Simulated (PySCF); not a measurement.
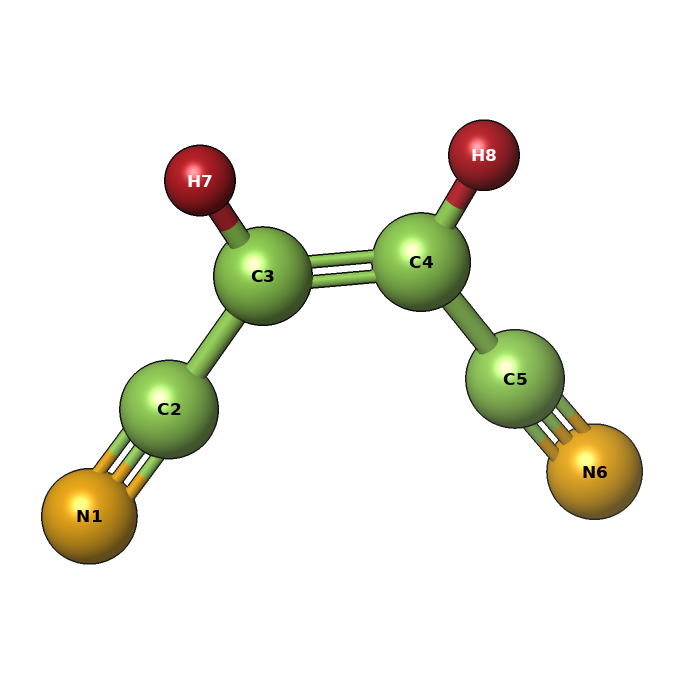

The geometry was computed by an optimisation with PBE0-D3(BJ)/def2-SVP. No frequency run is at hand to confirm it as a minimum. Level of theory: delta-SCF UKS SCAN, pcX-2 on the ionised atom, pcseg-1 elsewhere, spin-free X2C (PySCF 2.14.0).

Give the core-electron binding energies (to vacuum) of N1 1s, C2 1s, C3 1s.

```tsv
atom	level	binding energy (eV)
N1	1s	405.7
C2	1s	293.0
C3	1s	293.0
```

Timing: the PySCF run behind this (8 atoms in its input) took 21 s on one thread (processor not recorded).
